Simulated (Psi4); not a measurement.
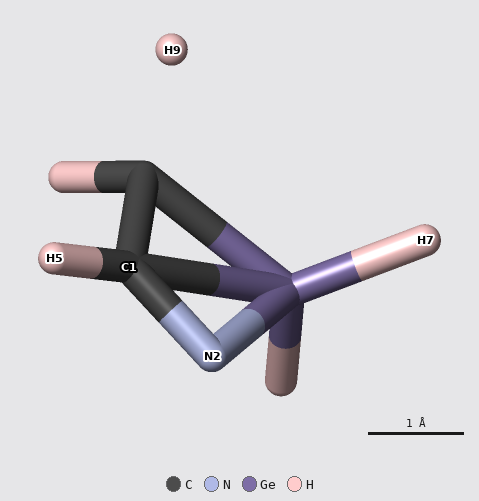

The input geometry (stick view, seen at an oblique angle; atoms are numbered from 1 in the order of the input). Sticks mark near contacts.

Single-point calculation of C$_{2}$H$_{5}$GeN (part 1 of 2)

System: C$_{2}$H$_{5}$GeN.
Method: CAM-B3LYP/def2-SVP, UKS (Psi4 1.11).

### Input (job.py)
```python
import psi4

psi4.set_memory('1600 MB')
psi4.set_num_threads(1)
psi4.set_output_file('run.log', False)

with open('c2h5gen.xyz') as f:
    atoms = ''.join(f.readlines()[2:])
molecule = psi4.geometry('0 1\n' + atoms + 'symmetry c1')

psi4.set_options({
    'reference': 'uks',
    'guess_mix': True,
})

psi4.set_options({'reference': 'uhf', 'stability_analysis': 'follow', 'max_attempts': 5})
psi4.energy('scf/def2-SVP')
psi4.set_options({'reference': 'uks', 'stability_analysis': 'none', 'guess': 'read', 'guess_mix': False})

result = psi4.energy('cam-b3lyp/def2-SVP')
print('E =', round(result, 9))
```

### File c2h5gen.xyz
```
9
C2H5GeN
C     -0.087739    -0.291518    -1.250661
N      1.134961     0.075682    -1.317061
Ge     1.002961     0.818782     0.437439
C     -0.786339     0.061082     0.042939
H     -0.576539    -0.821318    -2.078961
H      1.155561     2.347282     0.508539
H      1.875061     0.131182     1.501139
H     -1.621439     0.755582    -0.068561
H     -1.215600    -1.057700     0.803700
```

Run as:
```bash
python job.py
```

### What the program printed
```
h
    h
    h

    -----------------------------------------------------------------------

    Memory:     1.5 GiB
    Threads:    1
                ecpint, einsums, f̶o̶r̶t̶e̶, gauxc, gcp, g̶d̶m̶a̶, geometric, g̶p̶u̶_̶d̶f̶c̶c̶,
                i̶n̶t̶e̶g̶r̶a̶t̶o̶r̶x̶x̶, i̶p̶i̶, libefp, m̶d̶i̶, m̶p̶2̶d̶, m̶r̶c̶c̶, ooo,
                o̶p̶e̶n̶f̶e̶r̶m̶i̶o̶n̶p̶s̶i̶4̶, pcmsolver, p̶s̶i̶4̶f̶o̶c̶k̶c̶i̶, p̶s̶i̶x̶a̶s̶,
                p̶y̶e̶i̶n̶s̶u̶m̶s̶, r̶e̶s̶p̶, s̶i̶m̶i̶n̶t̶, s̶n̶s̶m̶p̶2̶,
                v̶2̶r̶d̶m̶_̶c̶a̶s̶s̶c̶f̶

   => Loading Basis Set <=

    Name: DEF2-SVP
    Role: ORBITAL
    Keyword: BASIS

         ---------------------------------------------------------
                                   SCF
                              UHF Reference
                        1 Threads,   1525 MiB Core
         ---------------------------------------------------------

  ==> Geometry <==

    Molecular point group: c1
    Full point group: C1

    Geometry (in Angstrom), charge = 0, multiplicity = 1:

       Center              X                  Y                   Z               Mass
    ------------   -----------------  -----------------  -----------------  -----------------
         C           -0.764515908127    -0.806085133196    -1.251272351808    12.000000000000
         N            0.458184091873    -0.438885133196    -1.317672351808    14.003074004430
         GE           0.326184091873     0.304214866804     0.436827648192    73.921177761000
         C           -1.463115908127    -0.453485133196     0.042327648192    12.000000000000
         H           -1.253315908127    -1.335885133196    -2.079572351808     1.007825032230
         H            0.478784091873     1.832714866804     0.507927648192     1.007825032230
         H            1.198284091873    -0.383385133196     1.500527648192     1.007825032230
         H           -2.298215908127     0.241014866804    -0.069172351808     1.007825032230
         H           -1.892376908127    -1.572267133196     0.803088648192     1.007825032230

  Running in c1 symmetry.

  Rotational constants: A =      0.34514  B =      0.16105  C =      0.11805 [cm^-1]
  Rotational constants: A =  10347.07154  B =   4828.22662  C =   3539.11382 [MHz]
  Nuclear repulsion =  260.489915363101431

  Charge       = 0
  Multiplicity = 1
  Electrons    = 56
  Nalpha       = 28
  Nbeta        = 28

  ==> Algorithm <==

  SCF Algorithm Type is DF.
  DIIS enabled.
  MOM disabled.
  Fractional occupation disabled.
  Guess Type is SAD.
  Energy threshold   = 1.00e-06
  Density threshold  = 1.00e-06
  Integral threshold = 1.00e-12

  ==> Primary Basis <==

  Basis Set: DEF2-SVP
    Blend: DEF2-SVP
    Number of shells: 45
    Number of basis functions: 99
    Number of Cartesian functions: 105
    Spherical Harmonics?: true
    Max angular momentum: 2

   => Loading Basis Set <=

    Name: (DEF2-SVP AUX)
    Role: JKFIT
    Keyword: DF_BASIS_SCF

  ==> Integral Setup <==

  DFHelper Memory: AOs need 0.047 GiB; user supplied 1.118 GiB.
  SCF_SUBTYPE=INCORE selected. In-core MEM_DF algorithm will be used.
  Using in-core AOs.

  ==> MemDFJK: Density-Fitted J/K Matrices <==

    J tasked:                   Yes
    K tasked:                   Yes
    wK tasked:                   No
    Memory [MiB]:              1144
    Algorithm:                 Core
    Schwarz Cutoff:           1E-12
    Mask sparsity (%):       0.6326
    Fitting Condition:        1E-10

   => Auxiliary Basis Set <=

  Basis Set: (DEF2-SVP AUX)
    Blend: DEF2-UNIVERSAL-JKFIT
    Number of shells: 165
    Number of basis functions: 583
    Number of Cartesian functions: 742
    Spherical Harmonics?: true
    Max angular momentum: 5

  Minimum eigenvalue in the overlap matrix is 3.8161972890E-03.
  Reciprocal condition number of the overlap matrix is 6.7668594433E-04.
    Using symmetric orthogonalization.

  ==> Pre-Iterations <==

  SCF Guess: Superposition of Atomic Densities via on-the-fly atomic UHF (no occupation information).

   -------------------------
    Irrep   Nso     Nmo
   -------------------------
     A         99      99
   -------------------------
    Total      99      99
   -------------------------

  ==> Iterations <==

                           Total Energy        Delta E     RMS |[F,P]|

   @DF-UHF iter SAD: -2203.64099166005235   -2.20364e+03   0.00000e+00
  Mixing beta HOMO/LUMO orbitals (28,29)
   @DF-UHF iter   1: -2206.89077751646983   -3.24979e+00   2.12476e-02 DIIS/ADIIS
   @DF-UHF iter   2: -2207.00621839613086   -1.15441e-01   1.89232e-02 DIIS/ADIIS
   @DF-UHF iter   3: -2207.56172090345717   -5.55503e-01   1.21406e-02 DIIS/ADIIS
   @DF-UHF iter   4: -2207.97492777814796   -4.13207e-01   1.42768e-03 DIIS/ADIIS
   @DF-UHF iter   5: -2207.99326165689081   -1.83339e-02   7.46843e-04 DIIS/ADIIS
   @DF-UHF iter   6: -2207.99934077693615   -6.07912e-03   3.13141e-04 DIIS/ADIIS
   @DF-UHF iter   7: -2208.00125889869560   -1.91812e-03   1.57499e-04 DIIS/ADIIS
   @DF-UHF iter   8: -2208.00205982698162   -8.00928e-04   9.91134e-05 DIIS
   @DF-UHF iter   9: -2208.00245045898009   -3.90632e-04   6.07252e-05 DIIS
   @DF-UHF iter  10: -2208.00261978283424   -1.69324e-04   3.41264e-05 DIIS
   @DF-UHF iter  11: -2208.00267805303520   -5.82702e-05   1.72626e-05 DIIS
   @DF-UHF iter  12: -2208.00269159251002   -1.35395e-05   9.31351e-06 DIIS
   @DF-UHF iter  13: -2208.00269512789646   -3.53539e-06   5.43323e-06 DIIS
   @DF-UHF iter  14: -2208.00269648538551   -1.35749e-06   3.08936e-06 DIIS
   @DF-UHF iter  15: -2208.00269690743198   -4.22046e-07   2.04675e-06 DIIS
   @DF-UHF iter  16: -2208.00269711058763   -2.03156e-07   1.51864e-06 DIIS
   @DF-UHF iter  17: -2208.00269724114287   -1.30555e-07   1.32454e-06 DIIS
   @DF-UHF iter  18: -2208.00269733775622   -9.66133e-08   1.25987e-06 DIIS
   @DF-UHF iter  19: -2208.00269744418256   -1.06426e-07   1.20515e-06 DIIS
   @DF-UHF iter  20: -2208.00269766304245   -2.18860e-07   1.10595e-06 DIIS
   @DF-UHF iter  21: -2208.00269812499027   -4.61948e-07   8.66003e-07 DIIS
  Energy and wave function converged.

    Wavefunction stable under totally symmetric rotations.
    Lowest totally symmetric eigenvalue: 0.009725
    Lowest UHF->UHF stability eigenvalues:
       A 0.009725

    Stability analysis over.

  ==> Post-Iterations <==

   @Spin Contamination Metric:   2.334872640E-05
   @S^2 Expected:                0.000000000E+00
   @S^2 Observed:                2.334872640E-05
   @S   Expected:                0.000000000E+00
   @S   Observed:                0.000000000E+00

    Orbital Energies [Eh]
    ---------------------

    Alpha Occupied:

       1A   -405.214237     2A    -52.141080     3A    -46.242707
       4A    -46.241941     5A    -46.241697     6A    -15.544995
       7A    -11.291104     8A    -11.266612     9A     -7.199814
      10A     -5.178380    11A     -5.177623    12A     -5.176972
      13A     -1.654575    14A     -1.651598    15A     -1.651399
      16A     -1.649259    17A     -1.648408    18A     -1.204940
      19A     -0.934183    20A     -0.785217    21A     -0.665223
      22A     -0.631084    23A     -0.558541    24A     -0.543951
      25A     -0.478277    26A     -0.423563    27A     -0.415535
      28A     -0.381976

    Alpha Virtual:

      29A      0.120354    30A      0.136938    31A      0.161067
      32A      0.190561    33A      0.211121    34A      0.223437
      35A      0.235020    36A      0.264039    37A      0.303128
      38A      0.411899    39A      0.433308    40A      0.441247
      41A      0.528455    42A      0.544054    43A      0.551342
      44A      0.622225    45A      0.626036    46A      0.630910
      47A      0.673962    48A      0.697720    49A      0.741536
      50A      0.767560    51A      0.823842    52A      0.874844
      53A      0.890486    54A      0.909844    55A      0.930014
      56A      0.944972    57A      0.985091    58A      1.046455
      59A      1.120191    60A      1.139997    61A      1.161082
      62A      1.185986    63A      1.304496    64A      1.375954
      65A      1.466894    66A      1.626438    67A      1.739961
      68A      1.763466    69A      1.806592    70A      1.818584
      71A      1.832279    72A      1.927291    73A      1.941813
      74A      1.978023    75A      1.998309    76A      2.068217
      77A      2.098834    78A      2.150808    79A      2.191687
      80A      2.222158    81A      2.257733    82A      2.344340
      83A      2.479563    84A      2.545616    85A      2.577969
      86A      2.686660    87A      2.727547    88A      2.806180
      89A      2.811831    90A      2.855386    91A      2.929758
      92A      3.022714    93A      3.043488    94A      3.089219
      95A      3.111777    96A      3.165966    97A      3.250914
      98A      3.514649    99A      3.522543

    Beta Occupied:

       1A   -405.214239     2A    -52.141080     3A    -46.242708
       4A    -46.241941     5A    -46.241698     6A    -15.544820
       7A    -11.291241     8A    -11.266576     9A     -7.199818
      10A     -5.178386    11A     -5.177625    12A     -5.176971
      13A     -1.654574    14A     -1.651591    15A     -1.651402
      16A     -1.649259    17A     -1.648407    18A     -1.204777
      19A     -0.934051    20A     -0.785334    21A     -0.665241
      22A     -0.631098    23A     -0.558552    24A     -0.543830
      25A     -0.478260    26A     -0.423456    27A     -0.415179
      28A     -0.381810

    Beta Virtual:

      29A      0.120382    30A      0.137007    31A      0.160976
      32A      0.190499    33A      0.211138    34A      0.223429
      35A      0.234992    36A      0.264230    37A      0.303116
      38A      0.411847    39A      0.433299    40A      0.441180
      41A      0.528433    42A      0.544032    43A      0.551392
      44A      0.622208    45A      0.625966    46A      0.630901
      47A      0.673889    48A      0.697668    49A      0.741153
      50A      0.767353    51A      0.823771    52A      0.874812
      53A      0.890477    54A      0.909863    55A      0.930013
      56A      0.944998    57A      0.985157    58A      1.046473
      59A      1.120201    60A      1.140030    61A      1.161131
      62A      1.186584    63A      1.304570    64A      1.376121
      65A      1.466820    66A      1.626332    67A      1.739947
      68A      1.763455    69A      1.806487    70A      1.818583
      71A      1.832284    72A      1.927265    73A      1.941787
      74A      1.978020    75A      1.998275    76A      2.068191
      77A      2.098813    78A      2.150809    79A      2.191636
      80A      2.222032    81A      2.257747    82A      2.344284
      83A      2.479598    84A      2.545759    85A      2.577921
      86A      2.686812    87A      2.727782    88A      2.806171
      89A      2.811862    90A      2.855432    91A      2.929760
      92A      3.022746    93A      3.043509    94A      3.089409
      95A      3.111788    96A      3.166036    97A      3.250923
      98A      3.514695    99A      3.522594

    Final Occupation by Irrep:
              A
    DOCC [    28 ]
    SOCC [     0 ]
    NA   [    28 ]
    NB   [    28 ]

  @DF-UHF Final Energy: -2208.00269812499027

   => Energetics <=

    Nuclear Repulsion Energy =            260.4899153631014315
    One-Electron Energy =               -3592.5963353038696368
    Two-Electron Energy =                1124.1037218157780444
    Total Energy =                      -2208.0026981249902747

  UHF NO Occupations:
  HONO-2 :   26  A 1.9999999
  HONO-1 :   27  A 1.9999999
  HONO-0 :   28  A 1.9999887
  LUNO+0 :   29  A 0.0000113
  LUNO+1 :   30  A 0.0000001
  LUNO+2 :   31  A 0.0000001
  LUNO+3 :   32  A 0.0000001

Computation Completed

Properties will be evaluated at   0.000000,   0.000000,   0.000000 [a0]

Properties computed using the SCF density matrix

 Multipole Moments:

 ------------------------------------------------------------------------------------
     Multipole            Electronic (a.u.)      Nuclear  (a.u.)        Total (a.u.)
 ------------------------------------------------------------------------------------
```

Run time: the Psi4 run behind this (9 atoms in its input) took 20 s of wall time on one thread of Intel Xeon Platinum 8259CL (Skylake/Cascade Lake). The host was shared with other jobs.
